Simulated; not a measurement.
# Relaxation around Y on the B site in BN

Y on the B site in BN, a crystal with space group P6₃mc: charge state +1, in a supercell of 128 atoms whose total spin moment was set to 1 μB. The atoms were relaxed with r²SCAN.

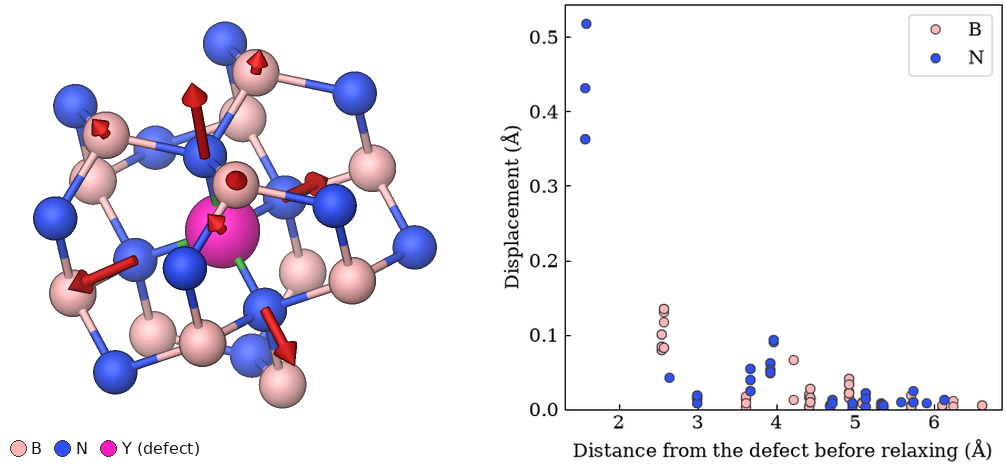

Left: the surroundings of the defect before relaxing, with arrows 3 times as long as the displacements. Right: how far each other atom moves.

The nearest neighbours of the Y atom are four N. Their distance from it grows from 1.56 to 1.99 Å on average. Y itself leaves the site's centre by 0.14 Å. The largest displacement of another atom is 0.52 Å; beyond 4.9 Å, half the shortest distance between a defect and its periodic image, no atom moves by more than 0.04 Å.

The run (relaxation of atoms, r2SCAN, spin-polarised, YB63N64, 128 atoms, charge +1, k-mesh 1×1×1, cutoff 500 eV) took 8.6 min on 4 threads of Intel Xeon Platinum 8223CL at 3.00GHz (Skylake/Cascade Lake), shared host.
